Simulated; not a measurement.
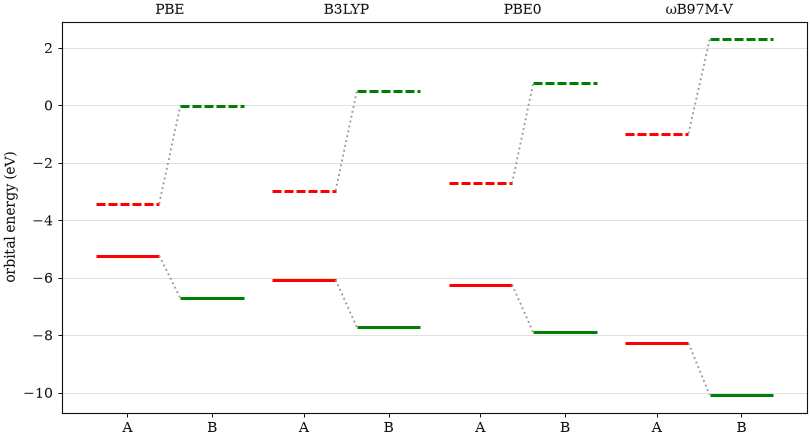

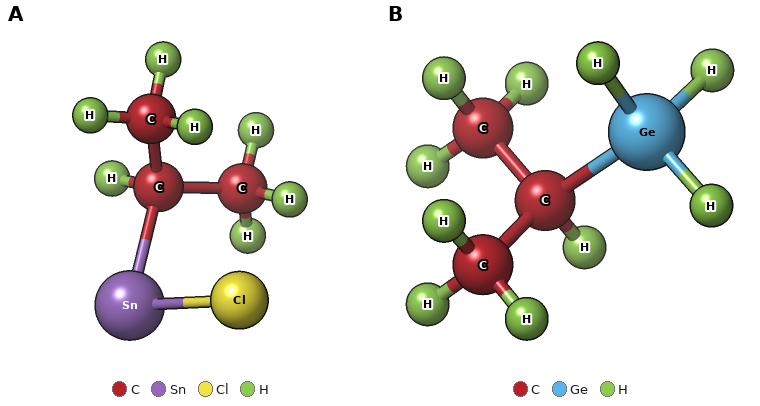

One change: A, C₃H₇ClSn (SMILES C[CH](C)[Sn][Cl]), becomes B, C₃H₁₀Ge (SMILES C[CH](C)[GeH3]). SnCl (bound through Sn) on C is replaced by GeH₃. HOMO (solid) and LUMO (dashed) computed in def2-TZVPP at PBE0-D4/def2-TZVP geometries, both minima by their frequencies, gas phase. Empty levels above zero depend strongly on the basis.

**What does the change do to HOMO and LUMO?**

PBE: the HOMO falls by 1.48 eV, the LUMO rises by 3.41 eV, and the separation goes from 1.81 to 6.70 eV. B3LYP: the HOMO falls by 1.64 eV, the LUMO rises by 3.45 eV, and the separation goes from 3.11 to 8.20 eV. PBE0: the HOMO falls by 1.66 eV, the LUMO rises by 3.49 eV, and the separation goes from 3.53 to 8.67 eV. ωB97M-V: the HOMO falls by 1.80 eV, the LUMO rises by 3.27 eV, and the separation goes from 7.30 to 12.37 eV.

**Do the functionals agree on the effect?**

They agree on the direction for both levels; the HOMO shift lies between −1.80 and −1.48 eV and the LUMO shift between 3.27 and 3.49 eV, while the separations themselves differ by up to 5.7 eV between functionals.

Caveats: core potentials past krypton; spin-orbit coupling is left out, and with Sn it can shift these values; one conformer of each flexible molecule.
